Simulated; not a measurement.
## Electronic structure of H$_{2}$Mg$_{2}$O$_{3}$ in real space

Input

```
crystal:
  periodic: [false, false, false]
  atoms:
    - {symbol: Mg, position_ang: [0.471126, 0.718667, -0.844842]}
    - {symbol: Mg, position_ang: [0.127830, -0.805871, 0.886868]}
    - {symbol: O, position_ang: [1.774386, -0.257628, 0.125021]}
    - {symbol: O, position_ang: [-0.793333, -0.861693, -0.915942]}
    - {symbol: O, position_ang: [-0.634066, 1.069415, 0.815664]}
    - {symbol: H, position_ang: [-0.611089, -1.590605, -1.521482]}
    - {symbol: H, position_ang: [-0.334854, 1.727705, 1.454714]}
basis:
  gaussian: {orbitals: def2-TZVP, initial_orbitals: start.molden}
hamiltonian: {xc: pbe0, dispersion: d4}
scf: {omitted_lower_state_checks: [starts]}
output: {orbitals: {seedname: orbitals}}
```

Run with:

```sh
dft run in.yaml --threads 4 --pin off --events-out ev --progress --plain --max-ram 3916MiB
```

Geometry: r2SCAN-D4/def2-SVP.

The calculation used RKS PBE0-D4/def2-TZVP.

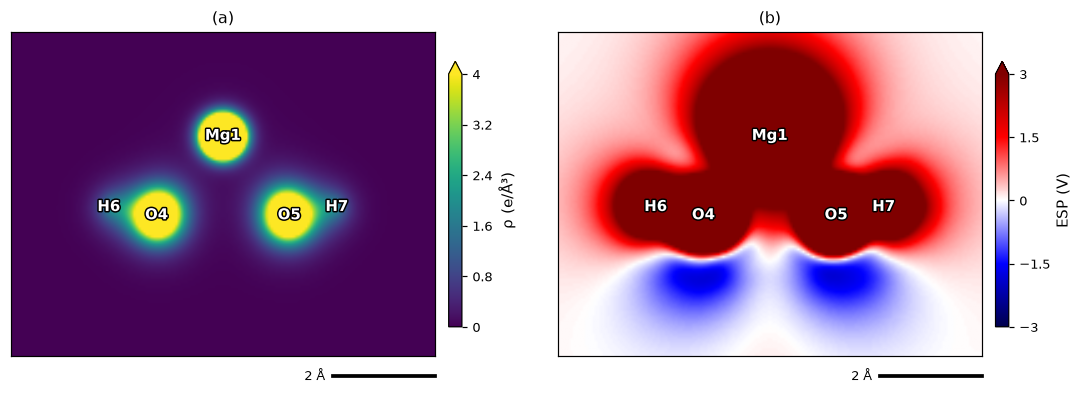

Figure 1. (a) total electron density; (b) electrostatic potential on the plane of atoms O4, Mg1 and O5.

Describe what can be read from this map.

Atoms in the plane: Mg, O and H. O–H (0.96 Å): the density is about 3.7 e/Å³ at the midpoint. Mg–O (2.03 Å): the density is about 0.39 e/Å³ at the midpoint. In this plane, outside the dense part of the molecule, the potential is most negative (−1.9 V) near O4 and O5.

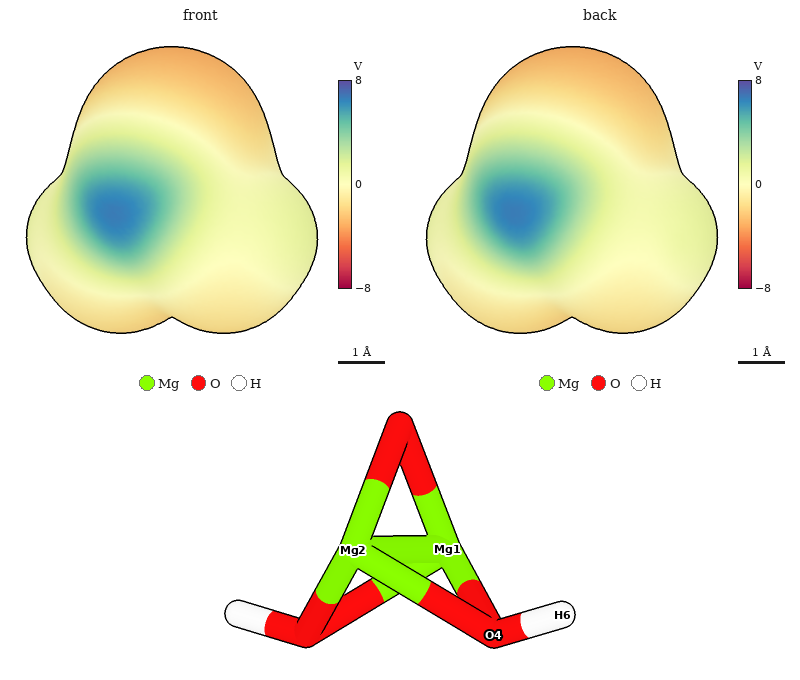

Figure 2. The electrostatic potential painted on the density surface at 0.001 e/bohr³, seen from the front and from behind; red is negative and blue positive. The bare structure is drawn below in the same view.

Which sites attract a positive test charge, and which a negative one?

A positive charge is drawn to the negative regions and a negative charge to the positive ones. The most negative region (about −3.1 V) lies over O3, the most positive (about +6.6 V) over Mg1 and Mg2. O3 is a likely acceptor of a hydrogen bond.

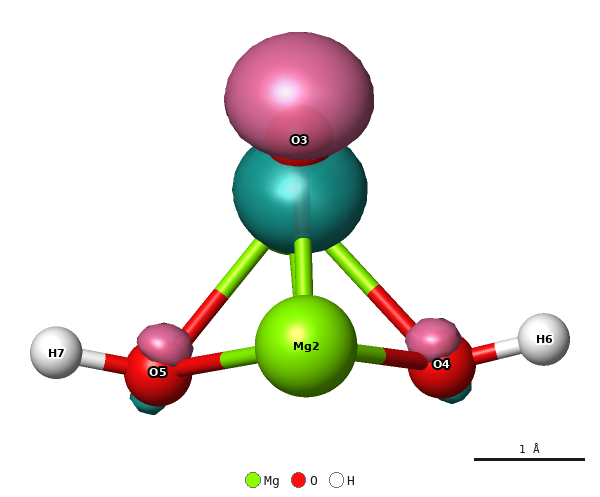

Figure 3. The HOMO−1 at ±0.3 Å⁻³ᐟ² (teal and pink are the two phases), seen at a tilt.

Describe this orbital and give its energy.

It lies mainly on O3 (about 75 %); largely a lone pair of O3. Its energy is −5.64 eV.

The PBE0-D4/def2-TZVP single point behind this (7 atoms in its input) needed 1.6 s on 4 threads of AMD EPYC 9B14. The host was shared with other jobs. The program was a development build.
